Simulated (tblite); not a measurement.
# Geometry relaxation of C6H9FSi (part 1 of 2)

C6H9FSi, computed with GFN2-xTB geometry optimisation, gas phase (tblite 0.8.0).

It belongs to a series of runs on one base structure; here: constitutional isomer.

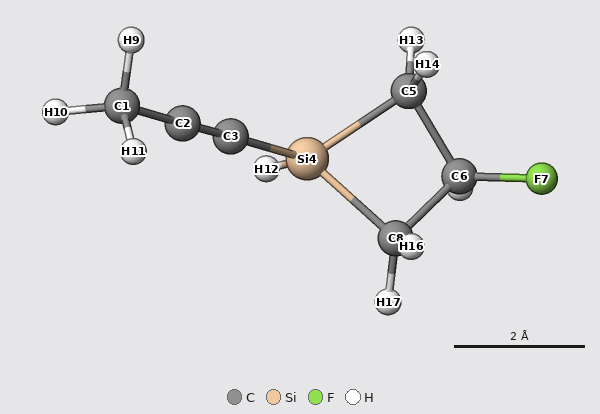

Figure 1. The structure as given in the input (ball-and-stick view, seen at a tilt; atoms are numbered from 1 in the order of the input). Bond lengths as drawn: C–C 1.19 to 1.58 Å, C–F 1.35 Å, C–H 1.08 to 1.10 Å, C–Si 1.85 to 1.89 Å and H–Si 1.50 Å.

**Key numbers**

| quantity | value |
| --- | --- |
| outcome | converged |
| total energy | −647.8926 eV |
| hardware | 1 CPU thread, shared host |
| wall time | 1.9 s |
| peak memory | 0.18 GiB |

**Input**
```
{"job": {"kind": "relax", "xc": "GFN2-xTB", "basis": "xTB"}, "charge": 0, "multiplicity": 1}
C      3.859000     0.463300     0.007400
C      2.449500     0.031800    -0.030800
C      1.317800    -0.335700    -0.041800
Si    -0.457100    -0.871500    -0.090400
C     -1.632600    -0.039700     1.128500
C     -2.689900     0.026200    -0.040000
F     -3.508500     1.103700     0.017300
C     -1.617900     0.098200    -1.184700
H      4.105500     0.899100     0.981200
H      4.522200    -0.376500    -0.166200
H      4.033800     1.219600    -0.762900
H     -0.669400    -2.349900    -0.164300
H     -1.941800    -0.629500     1.996400
H     -1.281200     0.942600     1.457200
H     -3.294800    -0.883400    -0.089600
H     -1.279000     1.107900    -1.399900
H     -1.922600    -0.394100    -2.114700
```

The first line tells a small driver script what to run in tblite; the rest is the geometry in Å.

Run as:
```bash
OMP_NUM_THREADS=1 python <driver script> task.json out
```

**What the program printed**
```
step      E/eV     max force
  0    -647.61032    2.712
  1    -647.60340    5.236
  2    -647.75621    0.718
  3    -647.77985    0.465
  4    -647.81029    0.416
  5    -647.82062    0.250
  6    -647.82738    0.254
  7    -647.83453    0.224
  8    -647.84081    0.208
  9    -647.84481    0.132
 10    -647.84709    0.123
 11    -647.84897    0.123
 12    -647.85130    0.153
 13    -647.85422    0.146
 14    -647.85723    0.129
 15    -647.85980    0.117
 16    -647.86188    0.135
 17    -647.86361    0.109
 18    -647.86506    0.098
 19    -647.86625    0.080
 20    -647.86735    0.086
 21    -647.86858    0.102
 22    -647.87010    0.099
 23    -647.87180    0.111
 24    -647.87349    0.104
 25    -647.87513    0.114
 26    -647.87683    0.142
 27    -647.87850    0.134
 28    -647.87983    0.097
 29    -647.88081    0.082
 30    -647.88168    0.086
 31    -647.88262    0.070
 32    -647.88354    0.069
 33    -647.88418    0.058
 34    -647.88459    0.045
 35    -647.88497    0.054
 36    -647.88537    0.048
 37    -647.88566    0.033
 38    -647.88579    0.033
 39    -647.88586    0.025
 40    -647.88593    0.026
 41    -647.88603    0.033
 42    -647.88613    0.035
 43    -647.88625    0.043
 44    -647.88644    0.043
 45    -647.88675    0.039
 46    -647.88721    0.049
 47    -647.88771    0.042
 48    -647.88804    0.031
 49    -647.88820    0.032
 50    -647.88838    0.037
 51    -647.88862    0.052
 52    -647.88889    0.054
 53    -647.88915    0.044
 54    -647.88939    0.035
 55    -647.88967    0.039
 56    -647.89004    0.045
 57    -647.89042    0.050
 58    -647.89074    0.054
 59    -647.89099    0.056
 60    -647.89121    0.048
 61    -647.89139    0.036
 62    -647.89153    0.030
 63    -647.89169    0.039
 64    -647.89188    0.047
 65    -647.89210    0.039
 66    -647.89227    0.020
 67    -647.89236    0.023
 68    -647.89242    0.017
 69    -647.89248    0.018
 70    -647.89254    0.015
 71    -647.89258    0.011
 72    -647.89259    0.007
```

**Trajectory as extended XYZ (Å, eV, eV/Å), 28 of the 73 frames kept, from step=0 to step=72**
```
17
Properties=species:S:1:pos:R:3:forces:R:3 step=0 energy=-647.61032
C     3.8590    0.4633    0.0074   -0.7540   0.1040   0.0360
C     2.4495    0.0318   -0.0308    2.6070   0.7380   0.1220
C     1.3178   -0.3357   -0.0418   -1.9230  -0.6530  -0.0660
Si   -0.4571   -0.8715   -0.0904    1.3390  -0.6940   0.2960
C    -1.6326   -0.0397    1.1285   -0.8140  -0.4960   0.1400
C    -2.6899    0.0262   -0.0400    2.1260   0.4210   0.2180
F    -3.5085    1.1037    0.0173   -0.4150   0.2830   0.0110
C    -1.6179    0.0982   -1.1847   -1.1270  -0.5440  -0.5620
H     4.1055    0.8991    0.9812   -0.1790  -0.0850  -0.1310
H     4.5222   -0.3765   -0.1662   -0.0240  -0.1690  -0.0620
H     4.0338    1.2196   -0.7629   -0.0710  -0.1130   0.0740
H    -0.6694   -2.3499   -0.1643    0.1880   0.4530   0.0010
H    -1.9418   -0.6295    1.9964   -0.1370   0.3550  -0.0600
H    -1.2812    0.9426    1.4572   -0.3850  -0.1800  -0.1600
H    -3.2948   -0.8834   -0.0896   -0.0150   0.2000  -0.0190
H    -1.2790    1.1079   -1.3999   -0.2930  -0.0030   0.0950
H    -1.9226   -0.3941   -2.1147   -0.1230   0.3830   0.0670
17
Properties=species:S:1:pos:R:3:forces:R:3 step=3 energy=-647.77985
C     3.8493    0.4654    0.0077    0.0180  -0.0060  -0.0100
C     2.4671    0.0340   -0.0273    0.4520   0.0920   0.0610
C     1.3216   -0.3363   -0.0431   -0.1720  -0.1030  -0.0200
Si   -0.4286   -0.8880   -0.0826    0.2050   0.0600   0.0460
C    -1.6450   -0.0519    1.1286    0.0990  -0.2230   0.0090
C    -2.6450    0.0347   -0.0351    0.0800   0.0890   0.0120
F    -3.5143    1.1076    0.0180    0.1400  -0.0390   0.0250
C    -1.6366    0.0854   -1.1918    0.1150  -0.2500  -0.0450
H     4.0988    0.8970    0.9781   -0.1180  -0.0140  -0.0060
H     4.5183   -0.3789   -0.1678   -0.1010  -0.0160  -0.0240
H     4.0312    1.2168   -0.7613   -0.0570  -0.0170  -0.0040
H    -0.6617   -2.3374   -0.1644    0.1710   0.0580  -0.0030
H    -1.9523   -0.6199    1.9995   -0.2830   0.1320   0.0820
H    -1.2969    0.9325    1.4503   -0.2410  -0.1200  -0.1030
H    -3.2867   -0.8662   -0.0893    0.2240   0.3390   0.0190
H    -1.2923    1.1016   -1.3957   -0.2300  -0.1340   0.0760
H    -1.9341   -0.3844   -2.1213   -0.3010   0.1520  -0.1150
17
Properties=species:S:1:pos:R:3:forces:R:3 step=5 energy=-647.82062
C     3.8523    0.4658    0.0069    0.0690   0.0550   0.0130
C     2.4796    0.0332   -0.0222    0.1270   0.0210   0.0060
C     1.3343   -0.3363   -0.0445   -0.1240  -0.0680   0.0000
Si   -0.4105   -0.8882   -0.0779   -0.0190   0.0500  -0.0410
C    -1.6389   -0.0684    1.1282   -0.0580  -0.0650   0.1010
C    -2.6296    0.0413   -0.0338    0.1060  -0.0300  -0.0340
F    -3.5039    1.1068    0.0203    0.1860   0.1560   0.0310
C    -1.6302    0.0675   -1.1936   -0.0430  -0.0930  -0.1600
H     4.0887    0.8960    0.9777   -0.0030   0.0320   0.0650
H     4.5101   -0.3808   -0.1700    0.0630  -0.0870  -0.0280
H     4.0266    1.2155   -0.7618   -0.0050   0.0410  -0.0500
H    -0.6461   -2.3305   -0.1645    0.1660  -0.0660  -0.0010
H    -1.9776   -0.6087    2.0077   -0.1720   0.0450  -0.0250
H    -1.3189    0.9203    1.4409   -0.0070   0.0920   0.0210
H    -3.2686   -0.8376   -0.0878   -0.1340  -0.2110  -0.0090
H    -1.3131    1.0884   -1.3890   -0.0100   0.0360  -0.0040
H    -1.9613   -0.3722   -2.1340   -0.1430   0.0910   0.1150
17
Properties=species:S:1:pos:R:3:forces:R:3 step=8 energy=-647.84081
C     3.8625    0.4692    0.0075   -0.0260  -0.0530  -0.0040
C     2.4895    0.0315   -0.0192   -0.1740  -0.0480  -0.0250
C     1.3417   -0.3397   -0.0449    0.1670   0.0620   0.0080
Si   -0.4046   -0.8855   -0.0799   -0.0360  -0.0810   0.0090
C    -1.6405   -0.0788    1.1349   -0.0430   0.1070  -0.0790
C    -2.6183    0.0352   -0.0364   -0.1680  -0.0850   0.0370
F    -3.4690    1.1240    0.0248    0.1440   0.0200  -0.0120
C    -1.6300    0.0546   -1.2034   -0.0760   0.1350   0.1390
H     4.0841    0.8994    0.9844    0.0710  -0.0040  -0.0490
H     4.5127   -0.3884   -0.1737    0.0380   0.1000   0.0260
H     4.0243    1.2194   -0.7672    0.0400  -0.0250   0.0470
H    -0.6131   -2.3344   -0.1647    0.1370  -0.0260   0.0000
H    -2.0160   -0.5987    2.0112   -0.0340  -0.0230  -0.0330
H    -1.3331    0.9212    1.4382    0.0180  -0.0360   0.0270
H    -3.2725   -0.8418   -0.0879   -0.0540   0.0230  -0.0040
H    -1.3259    1.0831   -1.3866    0.0540   0.0060  -0.0380
H    -1.9988   -0.3582   -2.1344   -0.0580  -0.0720  -0.0480
17
Properties=species:S:1:pos:R:3:forces:R:3 step=11 energy=-647.84897
C     3.8634    0.4675    0.0079   -0.0180   0.0070   0.0010
C     2.4896    0.0303   -0.0206    0.0520   0.0130  -0.0030
C     1.3435   -0.3401   -0.0444   -0.1060  -0.0110   0.0000
Si   -0.4063   -0.8887   -0.0806   -0.0010   0.0190   0.0070
C    -1.6468   -0.0778    1.1331   -0.0020  -0.0720   0.0030
C    -2.6259    0.0295   -0.0348    0.0220   0.0960  -0.0080
F    -3.4447    1.1363    0.0259   -0.0990   0.0590   0.0040
C    -1.6387    0.0566   -1.2007   -0.0010  -0.0730  -0.0350
H     4.0902    0.9003    0.9823    0.0330  -0.0090  -0.0240
H     4.5197   -0.3831   -0.1727    0.0360   0.0250   0.0120
H     4.0277    1.2185   -0.7648    0.0210  -0.0090   0.0170
H    -0.5851   -2.3408   -0.1649    0.0970  -0.0240   0.0000
H    -2.0326   -0.5966    2.0068    0.0300  -0.0210  -0.0230
H    -1.3355    0.9203    1.4404   -0.0150  -0.0480  -0.0090
H    -3.2844   -0.8451   -0.0883   -0.0590   0.1070   0.0100
H    -1.3248    1.0830   -1.3893   -0.0170  -0.0450   0.0060
H    -2.0163   -0.3580   -2.1326    0.0270  -0.0170   0.0440
17
Properties=species:S:1:pos:R:3:forces:R:3 step=13 energy=-647.85422
C     3.8613    0.4656    0.0079    0.0610   0.0370   0.0010
C     2.4882    0.0288   -0.0223    0.0580   0.0080   0.0170
C     1.3409   -0.3386   -0.0440   -0.0800   0.0090   0.0000
Si   -0.4077   -0.8915   -0.0794   -0.0180   0.0210  -0.0410
C    -1.6517   -0.0825    1.1294   -0.0080  -0.0590   0.0610
C    -2.6322    0.0352   -0.0334    0.0570   0.0800  -0.0500
F    -3.4384    1.1501    0.0266   -0.1160   0.0840   0.0200
C    -1.6460    0.0533   -1.1982    0.0610  -0.0920  -0.0960
H     4.0992    0.8995    0.9765   -0.0270   0.0220   0.0830
H     4.5284   -0.3739   -0.1700    0.0260  -0.1000  -0.0210
H     4.0331    1.2161   -0.7600   -0.0170   0.0580  -0.0740
H    -0.5536   -2.3472   -0.1650    0.0570  -0.0140   0.0020
H    -2.0400   -0.5985    2.0013    0.0130  -0.0720   0.0350
H    -1.3390    0.9121    1.4410    0.0180   0.0120   0.0040
H    -3.2984   -0.8314   -0.0875   -0.0920   0.0650   0.0110
H    -1.3255    1.0770   -1.3911   -0.0250  -0.0430   0.0060
H    -2.0255   -0.3621   -2.1292    0.0310  -0.0160   0.0440
17
Properties=species:S:1:pos:R:3:forces:R:3 step=16 energy=-647.86188
C     3.8663    0.4659    0.0078    0.0460   0.0060  -0.0020
C     2.4899    0.0262   -0.0224    0.0020   0.0030   0.0210
C     1.3373   -0.3315   -0.0432    0.1090   0.0790   0.0000
Si   -0.4100   -0.8961   -0.0815    0.0250  -0.0100   0.0030
C    -1.6607   -0.0938    1.1286   -0.0200   0.0460   0.0000
C    -2.6398    0.0502   -0.0352   -0.0560  -0.0400   0.0220
F    -3.4345    1.1797    0.0294    0.0740  -0.0080  -0.0100
C    -1.6519    0.0408   -1.2003   -0.0310   0.0460   0.0370
H     4.1080    0.9008    0.9770   -0.0730   0.0040   0.0380
H     4.5423   -0.3706   -0.1685   -0.0640  -0.0530  -0.0220
H     4.0383    1.2184   -0.7609   -0.0430   0.0090  -0.0310
H    -0.4951   -2.3577   -0.1651   -0.0110   0.0170   0.0000
H    -2.0536   -0.6105    1.9980    0.0100  -0.0700   0.0160
H    -1.3434    0.8989    1.4429    0.0420  -0.0010   0.0450
H    -3.3299   -0.7985   -0.0851   -0.0530   0.0380  -0.0080
H    -1.3296    1.0622   -1.3947    0.0300   0.0050  -0.0520
H    -2.0407   -0.3723   -2.1242    0.0130  -0.0700  -0.0550
17
Properties=species:S:1:pos:R:3:forces:R:3 step=19 energy=-647.86625
C     3.8733    0.4676    0.0077   -0.0550  -0.0110   0.0040
C     2.4960    0.0276   -0.0198    0.0060   0.0270  -0.0020
C     1.3406   -0.3195   -0.0429   -0.0410   0.0160   0.0000
Si   -0.4080   -0.8962   -0.0821    0.0310   0.0570   0.0300
C    -1.6669   -0.0966    1.1298    0.0350  -0.0380  -0.0120
C    -2.6476    0.0555   -0.0342    0.0240  -0.0030   0.0110
F    -3.4269    1.1951    0.0297    0.0760   0.0260  -0.0050
C    -1.6578    0.0371   -1.2005   -0.0030  -0.0210   0.0010
H     4.1031    0.9018    0.9820   -0.0060  -0.0150  -0.0470
H     4.5410   -0.3766   -0.1707   -0.0430   0.0340   0.0020
H     4.0355    1.2206   -0.7653    0.0020  -0.0390   0.0420
H    -0.4697   -2.3605   -0.1650   -0.0270   0.0460   0.0010
H    -2.0556   -0.6261    1.9969    0.0220   0.0080  -0.0480
H    -1.3392    0.8923    1.4505   -0.0210  -0.0490   0.0390
H    -3.3546   -0.7788   -0.0849   -0.0060  -0.0030  -0.0010
H    -1.3277    1.0552   -1.4037   -0.0140  -0.0200  -0.0420
H    -2.0425   -0.3863   -2.1249    0.0210  -0.0160   0.0280
17
Properties=species:S:1:pos:R:3:forces:R:3 step=21 energy=-647.86858
C     3.8730    0.4674    0.0080   -0.0340   0.0030   0.0030
C     2.4982    0.0301   -0.0185   -0.0450   0.0190  -0.0120
C     1.3416   -0.3101   -0.0427   -0.1020  -0.0080   0.0040
Si   -0.4041   -0.8922   -0.0799   -0.0260   0.0170  -0.0250
C    -1.6678   -0.1010    1.1291    0.0190  -0.0430   0.0100
C    -2.6505    0.0575   -0.0325    0.0700   0.0220  -0.0370
F    -3.4138    1.2065    0.0295    0.0380   0.0560   0.0160
C    -1.6618    0.0337   -1.1997    0.0690  -0.0590  -0.0430
H     4.0996    0.9012    0.9810    0.0340   0.0080   0.0060
H     4.5364   -0.3771   -0.1719    0.0140  -0.0090   0.0040
H     4.0340    1.2186   -0.7643    0.0230   0.0110  -0.0020
H    -0.4563   -2.3579   -0.1649   -0.0280   0.0610   0.0050
H    -2.0560   -0.6347    1.9922    0.0070  -0.0190  -0.0130
H    -1.3389    0.8839    1.4586   -0.0310  -0.0160   0.0300
H    -3.3694   -0.7669   -0.0849    0.0240  -0.0060   0.0130
H    -1.3280    1.0493   -1.4129   -0.0450  -0.0280  -0.0170
H    -2.0429   -0.3962   -2.1236    0.0130  -0.0090   0.0600
17
Properties=species:S:1:pos:R:3:forces:R:3 step=24 energy=-647.87349
C     3.8684    0.4673    0.0087    0.0310   0.0160  -0.0060
C     2.4936    0.0386   -0.0173   -0.0620   0.0200  -0.0150
C     1.3336   -0.2879   -0.0414    0.0160   0.0220   0.0070
Si   -0.3998   -0.8830   -0.0792   -0.0650  -0.0720  -0.0370
C    -1.6679   -0.1152    1.1287   -0.0410   0.0410   0.0300
C    -2.6483    0.0649   -0.0334    0.0120   0.0240  -0.0040
F    -3.3750    1.2396    0.0312    0.0460  -0.0020   0.0050
C    -1.6612    0.0193   -1.2022   -0.0030   0.0350  -0.0130
H     4.0971    0.9011    0.9803    0.0510   0.0090   0.0330
H     4.5273   -0.3799   -0.1737    0.0220  -0.0220   0.0180
H     4.0341    1.2164   -0.7631    0.0260   0.0440  -0.0310
H    -0.4296   -2.3436   -0.1640   -0.0390  -0.0540  -0.0020
H    -2.0582   -0.6594    1.9814   -0.0310  -0.0850   0.0320
H    -1.3440    0.8621    1.4815   -0.0150   0.0350   0.0150
H    -3.3960   -0.7369   -0.0827    0.0920   0.0430   0.0090
H    -1.3362    1.0315   -1.4368   -0.0110   0.0230  -0.0130
H    -2.0448   -0.4228   -2.1153   -0.0280  -0.0760  -0.0270
17
Properties=species:S:1:pos:R:3:forces:R:3 step=27 energy=-647.87850
C     3.8667    0.4702    0.0087    0.0030   0.0200  -0.0030
C     2.4846    0.0531   -0.0185    0.0760   0.0460   0.0060
C     1.3216   -0.2629   -0.0391    0.0390   0.0010  -0.0040
Si   -0.4038   -0.8821   -0.0826    0.0530  -0.0070   0.0520
C    -1.6732   -0.1268    1.1336    0.0260  -0.0090   0.0060
C    -2.6427    0.0783   -0.0343   -0.0110   0.0320   0.0480
F    -3.3266    1.2771    0.0338   -0.0130   0.0000  -0.0130
C    -1.6626    0.0076   -1.2091   -0.0680   0.0270   0.0070
H     4.1032    0.9016    0.9825    0.0080  -0.0190  -0.0460
H     4.5207   -0.3845   -0.1723   -0.0470   0.0410   0.0160
H     4.0391    1.2196   -0.7649    0.0170  -0.0190   0.0330
H    -0.4070   -2.3394   -0.1636   -0.0520  -0.1230  -0.0120
H    -2.0654   -0.6976    1.9717   -0.0270   0.0060  -0.0530
H    -1.3524    0.8438    1.5092   -0.0150  -0.0110   0.0220
H    -3.4116   -0.7003   -0.0793    0.0200   0.0160  -0.0120
H    -1.3464    1.0164   -1.4656    0.0200   0.0170  -0.0480
H    -2.0511   -0.4622   -2.1075   -0.0290  -0.0180   0.0010
17
Properties=species:S:1:pos:R:3:forces:R:3 step=29 energy=-647.88081
C     3.8665    0.4732    0.0085    0.0020   0.0210   0.0020
C     2.4833    0.0635   -0.0188    0.0380   0.0260   0.0110
C     1.3194   -0.2494   -0.0382    0.0010  -0.0320  -0.0060
Si   -0.4027   -0.8833   -0.0815    0.0440  -0.0060   0.0100
C    -1.6746   -0.1330    1.1366    0.0320  -0.0180  -0.0200
C    -2.6399    0.0874   -0.0319    0.0080   0.0150  -0.0040
F    -3.3018    1.2969    0.0344   -0.0480   0.0230   0.0070
C    -1.6671    0.0033   -1.2121    0.0310  -0.0270   0.0130
H     4.1073    0.9011    0.9813    0.0070   0.0110  -0.0050
H     4.5144   -0.3847   -0.1705   -0.0190   0.0030  -0.0060
H     4.0432    1.2208   -0.7642    0.0270   0.0070   0.0050
H    -0.3992   -2.3454   -0.1642   -0.0480  -0.0310  -0.0050
H    -2.0718   -0.7176    1.9635   -0.0200   0.0350  -0.0580
H    -1.3581    0.8336    1.5254    0.0030  -0.0250   0.0350
H    -3.4178   -0.6796   -0.0782   -0.0420  -0.0090  -0.0030
H    -1.3509    1.0093   -1.4840    0.0060  -0.0330  -0.0430
H    -2.0571   -0.4842   -2.1033   -0.0230   0.0420   0.0670
17
Properties=species:S:1:pos:R:3:forces:R:3 step=32 energy=-647.88354
C     3.8670    0.4795    0.0084    0.0210   0.0080   0.0050
C     2.4833    0.0780   -0.0175   -0.0520  -0.0080   0.0020
C     1.3206   -0.2405   -0.0380    0.0180  -0.0430  -0.0020
Si   -0.3967   -0.8869   -0.0798   -0.0400  -0.0240  -0.0350
C    -1.6712   -0.1389    1.1365   -0.0330   0.0240  -0.0120
C    -2.6354    0.0975   -0.0304   -0.0040  -0.0150  -0.0290
F    -3.2846    1.3154    0.0360    0.0020  -0.0220   0.0120
C    -1.6657   -0.0023   -1.2121    0.0360  -0.0030   0.0110
H     4.1124    0.9027    0.9804    0.0170   0.0390   0.0380
H     4.5038   -0.3855   -0.1698    0.0240  -0.0220  -0.0190
H     4.0516    1.2240   -0.7636    0.0270   0.0350  -0.0220
H    -0.4072   -2.3541   -0.1654   -0.0180   0.0660   0.0050
H    -2.0795   -0.7339    1.9482   -0.0200  -0.0110   0.0070
H    -1.3625    0.8206    1.5472    0.0370  -0.0140   0.0140
H    -3.4241   -0.6604   -0.0773   -0.0140   0.0230   0.0070
H    -1.3538    0.9982   -1.5089    0.0260  -0.0360  -0.0010
H    -2.0650   -0.5014   -2.0910   -0.0270   0.0030   0.0200
17
Properties=species:S:1:pos:R:3:forces:R:3 step=35 energy=-647.88497
C     3.8691    0.4841    0.0090   -0.0100   0.0040   0.0020
C     2.4813    0.0864   -0.0168    0.0270   0.0050  -0.0010
C     1.3208   -0.2407   -0.0382    0.0090  -0.0380  -0.0040
Si   -0.3972   -0.8899   -0.0814   -0.0010   0.0360   0.0210
C    -1.6734   -0.1421    1.1360   -0.0050  -0.0180   0.0180
C    -2.6340    0.1036   -0.0316   -0.0030   0.0110   0.0190
F    -3.2720    1.3272    0.0380    0.0130  -0.0070  -0.0090
C    -1.6642   -0.0073   -1.2123   -0.0500   0.0020  -0.0190
H     4.1180    0.9076    0.9823   -0.0040   0.0030  -0.0240
H     4.5009   -0.3864   -0.1711   -0.0060   0.0300   0.0010
H     4.0598    1.2286   -0.7642   -0.0010  -0.0110   0.0230
H    -0.4079   -2.3540   -0.1657   -0.0130   0.0110   0.0000
H    -2.0880   -0.7452    1.9390   -0.0090  -0.0050   0.0090
H    -1.3612    0.8101    1.5616    0.0200  -0.0170  -0.0130
H    -3.4326   -0.6446   -0.0763    0.0090   0.0170  -0.0060
H    -1.3520    0.9873   -1.5241    0.0350   0.0000   0.0090
H    -2.0745   -0.5127   -2.0814   -0.0110  -0.0220  -0.0280
```

Hardware used: one thread of Intel Xeon at 2.5 GHz. The machine was shared with other jobs.
